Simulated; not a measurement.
**Starting-point dependence of the GW gap of H2CClF (P2_1)**

One-shot GW is not self-consistent; how far does the start matter for H2CClF (P2_1)?

Method: G0W0 on several functionals, plane waves, PAW.

### Step 1. Starting point

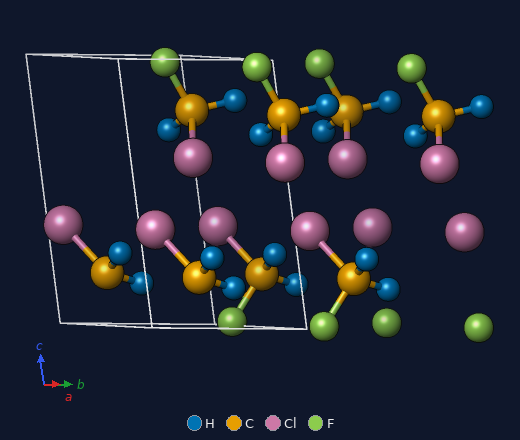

The starting structure, seen slightly off an axis (hydrogen blue, carbon orange, chlorine pink, fluorine green). 2×2×1 cells are drawn. Bonds to atoms that aren't drawn are left out. Some periodic images of atoms are drawn too.

Geometry: measured cell, ions relaxed with PBE. The runs that relaxed it are not among those shown. The default PAW set here is soft_2. Its files were made with PBE.

### Step 2. G0W0 on PBE

G0W0 replaces the xc potential by the self-energy, built once from these orbitals. Only a window of levels is corrected, while the sums run over the empty bands that the input names.

This step: G0W0 on PBE, plane waves, PAW.

input.yaml

```yaml
crystal:
  lattice:
    - [5.0206, 0.0, 0.0]
    - [0.0, 4.1477, 0.0]
    - [-2.1143188253, 0.0, 6.4288463713]
  atoms:
    - { symbol: H, position: [0.2853907074, 0.3914333251, 0.1553547444] }
    - { symbol: H, position: [0.7146092926, 0.8914333251, 0.8446452556] }
    - { symbol: H, position: [0.5708661695, 0.1079278767, 0.2708692269] }
    - { symbol: H, position: [0.4291338305, 0.6079278767, 0.7291307731] }
    - { symbol: C, position: [0.3461441783, 0.1407585261, 0.1942650717] }
    - { symbol: C, position: [0.6538558217, 0.6407585261, 0.8057349283] }
    - { symbol: Cl, position: [0.1665216804, 0.0025228448, 0.3683413112] }
    - { symbol: Cl, position: [0.8334783196, 0.5025228448, 0.6316586888] }
    - { symbol: F, position: [0.2645503672, 0.9578574273, 0.0149998989] }
    - { symbol: F, position: [0.7354496328, 0.4578574273, 0.9850001011] }
kpoints:
  mp_grid: { grid: [4, 4, 2] }
hamiltonian:
  xc: pbe
scf:
  occupations: { method: fixed }
gw:
  n_empty_bands: 285
  ecut_chi: 96
  qp_bands: [v3, c3]
  qp_kpoints: band_edges
  screening: { model: contour_deformation }
```

The run is started by

```bash
$ dft run input.yaml --threads 3 --pin off --max-ram 92160MiB --backend cuda --events-out ev --progress --plain --runs-dir out --devices 1 --max-vram 13GiB  # rebuilt from the run's record
```

Numbers of over 12 decimals in the logs are rounded to 6 here.

Log:

```text
GPUs: using 1 of 1 available (devices: 1).
Engine: dft, x86_64-unknown-linux-gnu
Pseudopotentials: kind: paw
Pseudopotential: H, paw, valence charge 1, recommended cutoff 420 eV (normal), H.paw
Pseudopotential: C, paw, valence charge 4, recommended cutoff 420 eV (normal), C.paw
Pseudopotential: Cl, paw, valence charge 7, recommended cutoff 420 eV (normal), Cl.paw
Pseudopotential: F, paw, valence charge 7, recommended cutoff 420 eV (normal), F.paw
Functional definition: PBE
  parameter kappa = 0.804
  parameter beta = 0.066725
  exchange = pbe_x(kappa = kappa, mu = beta*pi^2/3)
  correlation = pbe_c(beta = beta)
device memory: the entry about to start is reckoned to put 1.1 GiB on a device that reports 41.8 GiB free (of which the cap on the GPU budget leaves the run 13.0 GiB)
GPU FFT provider: cuFFT
GPU libraries: cuBLAS 13.8.2, cuFFT 12.4.0, cuSOLVER 12.3.4
Crystal: 10 atoms, lattice volume = 133.874 Å³
Basis set: ecut = 420 eV, 2603 PW (Γ)
Bands: 30, of which v1, the nominal top of the filled ones, is band 20 counted from 1 (19 counted from 0)
Symmetry: 2 space group operations
Space group: P21 (ITA 4), of the structure as read, at distance tolerance 5.1e-5 Å
k-points: 18 of 32 (time reversal used)
Non-local potential: H, projectors of the file, l = 0: 2, l = 1: 1
Non-local potential: C, projectors of the file, l = 0: 2, l = 1: 2, l = 2: 1
Non-local potential: Cl, projectors of the file, l = 0: 2, l = 1: 2, l = 2: 2
Non-local potential: F, projectors of the file, l = 0: 2, l = 1: 2, l = 2: 1
PAW form: soft (Blöchl's): semilocal exchange-correlation on the pseudo side does not see the compensation charge
PAW one-centre angular grid: H, 110 points (default); XC on 64 Gauss nodes
PAW one-centre angular grid: C, 110 points (default); XC on 64 Gauss nodes
PAW one-centre angular grid: Cl, 110 points (default); XC on 64 Gauss nodes
PAW one-centre angular grid: F, 110 points (default); XC on 64 Gauss nodes
Initial density: superposition of atomic densities (neutral atoms: chi_scale 0, normalization atom), corrected by the library's trained network
Initial wavefunctions: pseudopotential atomic-orbital guess
GPU buffer pool allocated for 51840 grid points (all kernels)
GPU transforms: local potential and band sums: pruned to the plane-wave sphere, on 36×27×45
Functional: x = pbe(κ = 0.804, μ = 0.219515), c = pbe(β = 0.066725)
SCF iter   1: F=—  HF=-4341.606285 eV  |F-HF|=—  |Δ(HF+E_count)|=         —  Δρ=1.53e-3  dr2=8.72e-4  ethr=1.77e-3  ⟨swp⟩=5.1  Hψ=2181  notcnv=0  defer=144
preconditioner: auto → Resta (q_TF=auto, 2.231 Å⁻¹)  ε∞=2.9  [insulator: Δε(μ)=5.995 eV  Ē_g=14.002 eV  n_scr=26 (ndim 8)  ℏωp=19.3 eV  f_vac=0.108  ε∞_Penn≈2.9]
SCF iter   2: F=—  HF=-4341.607819 eV  |F-HF|=—  |Δ(HF+E_count)|=   1.53e-3  Δρ=8.09e-4  dr2=2.59e-4  ethr=2.18e-6  ⟨swp⟩=2.7  Hψ=1213  notcnv=0  defer=144
SCF iter   3: F=—  HF=-4341.608489 eV  |F-HF|=—  |Δ(HF+E_count)|=   6.70e-4  Δρ=2.97e-4  dr2=5.78e-5  ethr=6.48e-7  ⟨swp⟩=2.0  Hψ=828  notcnv=0  defer=144
SCF iter   4: F=—  HF=-4341.608569 eV  |F-HF|=—  |Δ(HF+E_count)|=   7.97e-5  Δρ=6.06e-5  dr2=4.87e-6  ethr=1.45e-7  ⟨swp⟩=2.6  Hψ=933  notcnv=0  defer=144
SCF iter   5: F=—  HF=-4341.608571 eV  |F-HF|=—  |Δ(HF+E_count)|=   2.25e-6  Δρ=3.44e-5  dr2=9.75e-7  ethr=1.22e-8  ⟨swp⟩=2.8  Hψ=833  notcnv=0  defer=144
SCF iter   6: F=—  HF=-4341.608571 eV  |F-HF|=—  |Δ(HF+E_count)|=   2.82e-7  Δρ=1.28e-5  dr2=1.59e-7  ethr=2.44e-9  ⟨swp⟩=2.9  Hψ=1004  notcnv=0  defer=144
SCF iter   7: F=-4341.608571 eV  HF=-4341.608571 eV  |F-HF|=2.36e-11  |Δ(HF+E_count)|=   9.44e-8  Δρ=1.72e-6  dr2=3.87e-9  ethr=2.50e-10  ⟨swp⟩=8.7  Hψ=2347  notcnv=0
SCF 1 converged in 7 iterations: F = -4341.608571 eV  dr2 = 3.87e-9
  greatest PAW one-centre occupation: 0.932 electrons in one spin orbital (limit 2), on the F atom at site 9 (counted from 0), in its partial waves of l = 0
device memory: the entry about to start is reckoned to put 1.2 GiB (of the 1.3 GiB reckoned in all, the device holds 0.1 GiB already) on a device that reports 40.5 GiB free (of which the cap on the GPU budget leaves the run 12.9 GiB)
NSCF: frozen V_eff on 18 k-points, pencils in batches of 32, up to order 120
the band table was solved once the SCF had ended and its energy, with any forces and stress, was formed, with the checks that follow a solve (2302 applications of the Hamiltonian). They found nothing against the state; the energy, forces and stress were not computed again (output.eigenvalues in the input reference)
device memory: the entry about to start is reckoned to put 5.2 GiB on a device that reports 40.3 GiB free (of which the cap on the GPU budget leaves the run 13.0 GiB)
NSCF: frozen V_eff on 18 k-points
G₀W₀ screening: q 1/18
[... further progress lines ...]
device memory: the entry about to start is reckoned to put 0.4 GiB on a device that reports 36.6 GiB free (of which the cap on the GPU budget leaves the run 13.0 GiB)
NSCF: frozen V_eff on 1 k-points
device memory: the entry about to start is reckoned to put 0.5 GiB on a device that reports 36.6 GiB free (of which the cap on the GPU budget leaves the run 13.0 GiB)
NSCF: frozen V_eff on 1 k-points
SCF converged after 7 iterations
Free energy (F): -4341.608571 eV
Harris-Foulkes:  -4341.608571 eV  (|F-HF|=2.36e-11)
Internal energy: -4341.608571 eV  (E = F + TS)
E sigma→0 (E₀):  -4341.608571 eV
Fermi energy:    -0.638675 eV
--- Per-component energies (eV) ---
  E_band       = -302.456630
  E_kinetic    = 966.190213
  E_local      = -2749.921670  (includes V_loc(G=0)·N_el)
  E_nonlocal   = 264.470546
  E_hartree    = 983.658204
  E_xc         = -502.593272
  E_vxc        = -609.485319  (∫ρ·V_xc dr)
  E_paw        = -1919.564816  (= ΣΔE_a)
  E_vpaw       = -141.024539  (= ΣTr[D̂ρ^β])
  E_aug_tail   = -0.001295  (compensation charges beyond the density's cutoff)
  E_ewald      = -1383.846480
  E_smearing   = -0.000000  (= −TS)
  E_closure    = 0.000000  (closes the sum)
  Σ components = -4341.608571   (vs F -4341.608571, Δ=0.00e0)
--- Band table (eV; the first three rows and the last of 18) ---
  k-point 0: bands = [... 16 lower, -1.4015, -1.3764, -1.3552, -0.8884, 5.7133, 5.9528, 6.4523, 7.5892, ... 6 higher]
  k-point 1: bands = [... 16 lower, -1.5417, -1.2640, -1.2484, -0.9205, 5.7843, 5.8114, 6.7083, 7.0240, ... 6 higher]
  k-point 2: bands = [... 16 lower, -1.4757, -1.4155, -1.2257, -0.8710, 5.6744, 5.9702, 6.7764, 7.6708, ... 6 higher]
  k-point 17: bands = [... 16 lower, -1.4113, -1.4113, -0.6445, -0.6445, 5.8940, 5.8940, 7.1943, 7.1943, ... 6 higher]
--- G₀W₀: contour deformation, 5 samples at zero and on the imaginary axis and 1 off it, 32 q-points, 285 empty bands' worth ---
  eigenvalues of the whole cell's RPA ε∞ on this k-mesh (on a slab, of 1 + 4πα/V) = 2.0036, 2.0286, 2.3594; static W/v taken at q = 0 is 0.465535
  bands read: the sum over 305 bands ends inside a degenerate multiplet in 6 slots, whose members it reads at an even weight; the widest, k=4: bands 305 to 306 (counted from 1) at 1/2 each
  gw.qp_kpoints: band_edges: 18 of 18 stored k-points solved, in 1 pass; an edge of the gap read off the rows below is read off those points alone
    ik  band        ε_KS         Σx   Σc(E_QP)       V_xc       Z   E_QP_lin       E_QP  E_QP is
     0    18     -1.3764   -21.8646     2.8629   -16.9663  0.8113    -3.4559    -3.4118  root
     0    19     -1.3552   -20.7926     2.7186   -15.9770  0.8127    -3.5011    -3.4522  root
     0    20     -0.8884   -21.1856     2.6099   -16.5487  0.8163    -2.9566    -2.9155  root
     0    21      5.7133    -8.7356    -3.6576   -14.4205  0.8375     7.7732     7.7406  root
     0    22      5.9528    -8.8659    -3.7508   -14.6904  0.8346     8.0626     8.0264  root
     0    23      6.4523    -5.9743    -3.3619   -10.6806  0.8603     7.8092     7.7967  root
     1    18     -1.2640   -21.5109     2.7744   -16.6649  0.8148    -3.3803    -3.3355  root
     1    19     -1.2484   -20.8088     2.6971   -16.0149  0.8137    -3.3931    -3.3451  root
     1    20     -0.9205   -21.3280     2.5959   -16.7415  0.8148    -2.9508    -2.9112  root
     1    21      5.7843    -9.3716    -3.8582   -15.4276  0.8313     8.0225     7.9819  root
     1    22      5.8114    -7.9757    -3.5591   -13.3939  0.8435     7.6971     7.6705  root
     1    23      6.7083    -5.7502    -3.2934   -10.3229  0.8619     7.9990     7.9877  root
     2    18     -1.4155   -21.9685     2.8946   -17.0283  0.8115    -3.5058    -3.4611  root
     2    19     -1.2257   -21.1506     2.7599   -16.2995  0.8147    -3.3635    -3.3168  root
     2    20     -0.8710   -21.5605     2.6982   -16.8226  0.8172    -2.9518    -2.9107  root
     2    21      5.6744    -8.6678    -3.6264   -14.2850  0.8388     7.6961     7.6652  root
     2    22      5.9702    -9.1151    -3.8073   -15.0565  0.8326     8.1430     8.1042  root
     2    23      6.7764    -6.6692    -3.5672   -11.8440  0.8532     8.4036     8.3840  root
     3    18     -1.3759   -21.3337     2.7328   -16.5469  0.8135    -3.4745    -3.4299  root
     3    19     -1.1531   -21.3035     2.7732   -16.4385  0.8154    -3.2911    -3.2450  root
     3    20     -0.9478   -21.3903     2.6778   -16.6736  0.8166    -3.0284    -2.9868  root
     3    21      5.7808    -9.2218    -3.7824   -15.1462  0.8330     7.9605     7.9226  root
     3    22      5.8964    -8.2195    -3.6311   -13.8010  0.8402     7.8770     7.8468  root
     3    23      7.0242    -8.1695    -3.7675   -13.9005  0.8436     9.0203     8.9877  root
[...]
16    22      5.9032    -9.3686    -3.7964   -15.3084  0.8318     8.0853     8.0465  root
    16    23      6.9427    -6.4494    -3.5014   -11.5839  0.8574     8.5955     8.5757  root
    17    18     -1.4113   -22.0727     2.8566   -17.1915  0.8127    -3.4785    -3.4358  root
    17    19     -0.6445   -21.8703     2.7193   -17.1246  0.8192    -2.7098    -2.6709  root
    17    20     -0.6445   -21.8703     2.7193   -17.1246  0.8192    -2.7098    -2.6709  root
    17    21      5.8940    -9.3250    -3.7826   -15.2451  0.8331     8.0697     8.0315  root
    17    22      5.8940    -9.3250    -3.7826   -15.2451  0.8331     8.0697     8.0315  root
    17    23      7.1943    -7.0034    -3.6280   -12.3974  0.8506     8.9852     8.9603  root
```

Run time: 27 s. Hardware: 1 × NVIDIA H100 80GB HBM3 (shared by 6 runs) with 3 threads of AMD EPYC 7R13 (Zen 3), shared host; peak memory 1.5 GiB.

Numbers from this step:

| Property | Result |
| --- | --- |
| bands summed | 305 |
| RPA ε∞ on this mesh (eigenvalues) | 2.004, 2.029, 2.359 |
| plane waves in the screening matrix | 299 |
| q-points in the mesh | 32 |
| G0W0 gap on the mesh | 9.981 eV |
| k of the valence top | -0.5, -0.5, 0 |
| k of the conduction bottom | -0.5, 0, 0 |
| starting gap on the mesh | 5.996 eV |
| Z at the valence top | 0.8190 |
| Z at the conduction bottom | 0.8386 |
| least direct G0W0 gap on the computed points | 10.02 eV |

The gap on the mesh goes from 6.00 eV to 9.98 eV, a correction of +3.99 eV. Between the two edge states, bare exchange in place of the xc potential would open the gap by 10.41 eV, and correlation takes back 6.42 eV.

(Continued in part 2 of 2.)

[Paths, hosts, dates, memory and timing lines, banners, echoed tables and standing remarks are left out of the program output.]

[Logs are printed without paths, hosts, clocks, repeated set-up lines and the standing remarks that a program may print on its own settings, such as how far it seeks lower states.]

[Runs of the session that timed out or met a known fault of the program may be left out.]

[Cells called generated may have been cut or substituted from an entry of the Crystallography Open Database or the Materials Project.]

[Hosts, paths, dates, database ids (printed as entryN), source tags and the programs' standing remarks are cut or masked in the printed files.]
